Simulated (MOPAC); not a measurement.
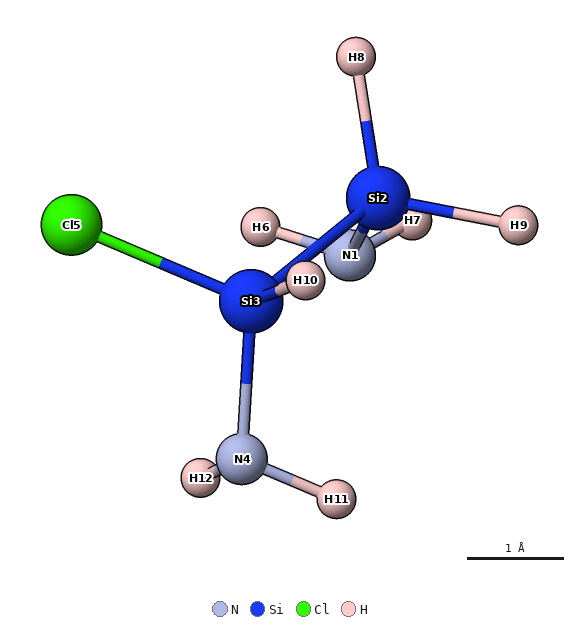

*The structure (ball-and-stick view, seen at an oblique angle; atoms are numbered from 1 in the order of the input).*

Bond lengths as drawn: Cl–Si 2.04 Å, H–N 0.96 to 1.08 Å, H–Si 1.49 to 1.51 Å, N–Si 1.66 to 1.73 Å and Si–Si 2.39 Å.

Property calculation, with input and output: Si$_{2}$N$_{2}$H$_{7}$Cl

Si$_{2}$N$_{2}$H$_{7}$Cl, computed with MNDOD, closed shell, COSMO solvent dichloromethane (MOPAC 23.2.5).

The geometry: force field.

### Input (input.mop)
```
MNDOD 1SCF DISP DISP CHARGE=0 EPS=8.93 THREADS=1 AUX(PRECISION=6)
job ClH7N2Si2

N     -1.554900 +1    -0.042800 +1    -1.316600 +1
Si    -0.360300 +1     1.002800 +1    -0.628100 +1
Si     0.906700 +1    -0.017800 +1     1.129300 +1
N      1.349000 +1    -1.580500 +1     0.784000 +1
Cl    -0.243400 +1    -0.006500 +1     2.810300 +1
H     -2.270400 +1    -0.182200 +1    -0.612500 +1
H     -1.934400 +1     0.366400 +1    -2.100300 +1
H     -1.116300 +1     2.216100 +1    -0.193800 +1
H      0.539200 +1     1.339100 +1    -1.788300 +1
H      2.167500 +1     0.726400 +1     1.394500 +1
H      1.846100 +1    -1.618800 +1    -0.169300 +1
H      0.489000 +1    -2.147300 +1     0.630200 +1
```

Launched with:
```bash
mopac input.mop
```

### What the program printed
```
MOPAC v23.2.5
MNDOD CALCULATION RESULTS

 *  MNDOD      - The MNDOD Hamiltonian to be used
 *
 *
 *
 *                 CHARGE ON SYSTEM = 0
 *
 *
 *
 *  EPS=8.93   - USE COSMO IMPLICIT SOLVATION MODEL
 *  1SCF       - DO 1 SCF AND THEN STOP
 *  THREADS=1  - MULTI-THREADING NOT USED
 *  AUX        - OUTPUT AUXILIARY INFORMATION
 *  DISP       - PRINT DISPERSION AND HYDROGEN BOND ENERGIES
MNDOD 1SCF DISP DISP CHARGE=0 EPS=8.93 THREADS=1 AUX(PRECISION=6)
 job ClH7N2Si2

   ATOM   CHEMICAL          X               Y               Z
  NUMBER   SYMBOL      (ANGSTROMS)     (ANGSTROMS)     (ANGSTROMS)

     1       N         -1.55490000  *  -0.04280000  *  -1.31660000  *
     2      Si         -0.36030000  *   1.00280000  *  -0.62810000  *
     3      Si          0.90670000  *  -0.01780000  *   1.12930000  *
     4       N          1.34900000  *  -1.58050000  *   0.78400000  *
     5      Cl         -0.24340000  *  -0.00650000  *   2.81030000  *
     6       H         -2.27040000  *  -0.18220000  *  -0.61250000  *
     7       H         -1.93440000  *   0.36640000  *  -2.10030000  *
     8       H         -1.11630000  *   2.21610000  *  -0.19380000  *
     9       H          0.53920000  *   1.33910000  *  -1.78830000  *
    10       H          2.16750000  *   0.72640000  *   1.39450000  *
    11       H          1.84610000  *  -1.61880000  *  -0.16930000  *
    12       H          0.48900000  *  -2.14730000  *   0.63020000  *

          CARTESIAN COORDINATES

    NO.       ATOM           X           Y           Z

     1         N         -1.5549     -0.0428     -1.3166
     2        Si         -0.3603      1.0028     -0.6281
     3        Si          0.9067     -0.0178      1.1293
     4         N          1.3490     -1.5805      0.7840
     5        Cl         -0.2434     -0.0065      2.8103
     6         H         -2.2704     -0.1822     -0.6125
     7         H         -1.9344      0.3664     -2.1003
     8         H         -1.1163      2.2161     -0.1938
     9         H          0.5392      1.3391     -1.7883
    10         H          2.1675      0.7264      1.3945
    11         H          1.8461     -1.6188     -0.1693
    12         H          0.4890     -2.1473      0.6302

           Empirical Formula: H7 N2 Si2 Cl  =    12 atoms

      MOLECULAR POINT GROUP   :   C1

      RHF CALCULATION, NO. OF DOUBLY OCCUPIED LEVELS = 16

 -------------------------------------------------------------------------------
 MNDOD 1SCF DISP DISP CHARGE=0 EPS=8.93 THREADS=1 AUX(PRECISION=6)
 job ClH7N2Si2

     1SCF WAS SPECIFIED, SO BFGS WAS NOT USED
     SCF FIELD WAS ACHIEVED

                              MNDOD CALCULATION

          FINAL HEAT OF FORMATION =        -28.00727 KCAL/MOL =    -117.18240 KJ/MOL

          TOTAL ENERGY            =     -21974.49606 KCAL/MOL = ELECTRONIC ENERGY + CORE-CORE REPULSION + SOLVATION ENERGY
          ENERGY OF ATOMS         =      21946.48880 KCAL/MOL
                              SUM =        -28.00727 KCAL/MOL
          DISPERSION ENERGY       =          0.00000 KCAL/MOL
                              SUM =        -28.00727 KCAL/MOL = FINAL HEAT OF FORMATION

          VAN DER WAALS AREA      =        152.53 SQUARE ANGSTROMS

          TOTAL ENERGY            =       -952.88565 EV
          ELECTRONIC ENERGY       =      -1236.89974 EV
          CORE-CORE REPULSION     =        284.01408 EV

          DIELECTRIC ENERGY       =         -0.35443 EV
          COSMO AREA              =        152.53 SQUARE ANGSTROMS
          COSMO VOLUME            =        152.66 CUBIC ANGSTROMS

          IONIZATION POTENTIAL    =         10.514554 EV
          HOMO LUMO ENERGIES (EV) =        -10.515  0.120
          NO. OF FILLED LEVELS    =         16
          MOLECULAR WEIGHT        =        126.6927         POINT GROUP:  C1

          MOLECULAR DIMENSIONS (Angstroms)

            Atom       Atom       Distance
            H    10    H     7     5.40082
            H    12    H     8     4.48988
           Cl     5    H     9     4.12930

          SCF CALCULATIONS        =          2

          WALL-CLOCK TIME         =      0.023 SECONDS
          COMPUTATION TIME        =      0.026 SECONDS

   ATOM   CHEMICAL          X               Y               Z
  NUMBER   SYMBOL      (ANGSTROMS)     (ANGSTROMS)     (ANGSTROMS)

     1       N         -1.55490000  *  -0.04280000  *  -1.31660000  *
     2      Si         -0.36030000  *   1.00280000  *  -0.62810000  *
     3      Si          0.90670000  *  -0.01780000  *   1.12930000  *
     4       N          1.34900000  *  -1.58050000  *   0.78400000  *
     5      Cl         -0.24340000  *  -0.00650000  *   2.81030000  *
     6       H         -2.27040000  *  -0.18220000  *  -0.61250000  *
     7       H         -1.93440000  *   0.36640000  *  -2.10030000  *
     8       H         -1.11630000  *   2.21610000  *  -0.19380000  *
     9       H          0.53920000  *   1.33910000  *  -1.78830000  *
    10       H          2.16750000  *   0.72640000  *   1.39450000  *
    11       H          1.84610000  *  -1.61880000  *  -0.16930000  *
    12       H          0.48900000  *  -2.14730000  *   0.63020000  *

                             CARTESIAN COORDINATES

   1    N       -1.554900000    -0.042800000    -1.316600000
   2   Si       -0.360300000     1.002800000    -0.628100000
   3   Si        0.906700000    -0.017800000     1.129300000
   4    N        1.349000000    -1.580500000     0.784000000
   5   Cl       -0.243400000    -0.006500000     2.810300000
   6    H       -2.270400000    -0.182200000    -0.612500000
   7    H       -1.934400000     0.366400000    -2.100300000
   8    H       -1.116300000     2.216100000    -0.193800000
   9    H        0.539200000     1.339100000    -1.788300000
  10    H        2.167500000     0.726400000     1.394500000
  11    H        1.846100000    -1.618800000    -0.169300000
  12    H        0.489000000    -2.147300000     0.630200000

           Empirical Formula: H7 N2 Si2 Cl  =    12 atoms

      MOLECULAR POINT GROUP   :   C1

                  EIGENVALUES
 -34.37418 -33.88686 -20.89842 -18.46480 -18.27457 -17.91997 -17.51129 -15.38206
 -15.02212 -13.96219 -13.76110 -13.35906 -12.67009 -12.45906 -11.61337 -10.51455
   0.12039   0.90445   1.55237   1.95374   2.29532   2.69189   2.89108   4.38773
   4.64887   4.96116   5.83389  11.28340  11.62638  12.24259  12.35925  12.37654
  12.93346  13.22130  13.56937  13.89195  14.34116  19.18254  19.25308  19.31119
  19.50403  19.50688

              NET ATOMIC CHARGES AND DIPOLE CONTRIBUTIONS

  ATOM NO.   TYPE          CHARGE      No. of ELECS.   s-Pop       p-Pop       d-Pop
    1          N          -0.459080        5.4591     1.56803     3.89105
    2         Si           0.613967        3.3860     1.10882     1.98781     0.28940
    3         Si           0.410835        3.5892     1.09155     2.06823     0.42939
    4          N          -0.414059        5.4141     1.59687     3.81718
    5         Cl          -0.151423        7.1514     1.94394     5.18370     0.02379
    6          H           0.170661        0.8293     0.82934
    7          H           0.176538        0.8235     0.82346
    8          H          -0.272221        1.2722     1.27222
    9          H          -0.252809        1.2528     1.25281
   10          H          -0.212800        1.2128     1.21280
   11          H           0.202133        0.7979     0.79787
   12          H           0.188259        0.8117     0.81174
 DIPOLE           X         Y         Z       TOTAL
 POINT-CHG.    -1.028    -2.453    -1.202     2.919
 HYBRID        -0.774     0.794    -0.600     1.260
 SUM           -1.801    -1.660    -1.802     3.041

          ATOMIC ORBITAL ELECTRON POPULATIONS

     Atom    s        px        py        pz      x^2-y^2     xz        z^2       yz        xy
    1  N   1.56803   1.21628   1.56256   1.11221
    2 Si   1.10882   0.67685   0.61079   0.70017   0.06533   0.07409   0.03907   0.05147   0.05944
    3 Si   1.09155   0.69430   0.68548   0.68845   0.05981   0.05993   0.09058   0.10934   0.10973
    4  N   1.59687   1.24112   1.25596   1.32011
    5 Cl   1.94394   1.74154   1.89829   1.54387   0.00203   0.00800   0.00705   0.00438   0.00233
    6  H   0.82934
    7  H   0.82346
    8  H   1.27222
    9  H   1.25281
   10  H   1.21280
   11  H   0.79787
   12  H   0.81174

 *                    *
 * JOB ENDED NORMALLY *
 *                    *

 TOTAL JOB TIME:             0.04 SECONDS

 == MOPAC DONE ==
```

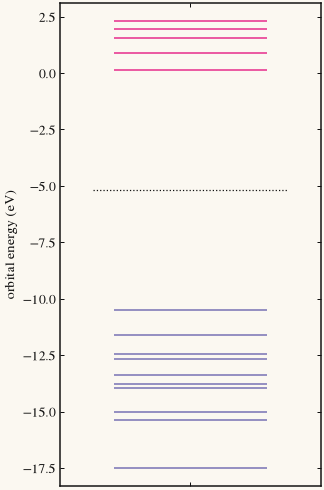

*Orbital energies near the frontier; the dotted line parts filled from empty levels, and levels within 0.02 eV of each other stand side by side.*

Highest filled −10.51 eV, lowest empty 0.12 eV, 10.63 eV apart.

### Results in brief

```json
{"quantity": "outcome", "value": "converged"}
{"quantity": "total energy", "value": "−35.017902 hartree"}
{"quantity": "dispersion energy", "value": "0.000000 hartree"}
{"quantity": "heat of formation", "value": "−28.01 kcal/mol"}
{"quantity": "basis functions", "value": "42"}
{"quantity": "HOMO", "value": "−10.52 eV"}
{"quantity": "LUMO", "value": "0.12 eV"}
{"quantity": "dipole moment", "value": "3.04 D"}
{"quantity": "hardware", "value": "1 thread of Arm Neoverse N1, 90 GiB of memory available, shared host"}
{"quantity": "peak memory", "value": "0.12 GiB"}
```

### Remarks

MOPAC's energies along a path are heats of formation.
